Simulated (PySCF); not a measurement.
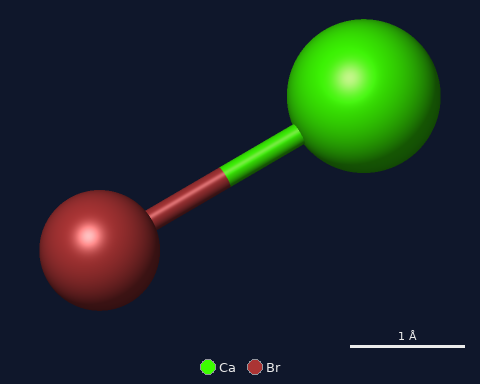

A diatomic species, drawn at its CCSD(T)/STO-3G (UHF) bond length. State: neutral, doublet. Singly occupied orbitals: σ↑. Program: PySCF 2.14.0; non-relativistic.

Give the equilibrium distance and the harmonic wavenumber with CCSD(T)/STO-3G (UHF); HF/STO-3G (UHF).

The species is CaBr.

```json
{"level": "CCSD(T)/STO-3G (UHF)", "r_e (Å)": "2.730", "ω_e (cm⁻¹)": "312"}
{"level": "HF/STO-3G (UHF)", "r_e (Å)": "2.714", "ω_e (cm⁻¹)": "324"}
```

The run warned: fragment energies failed.
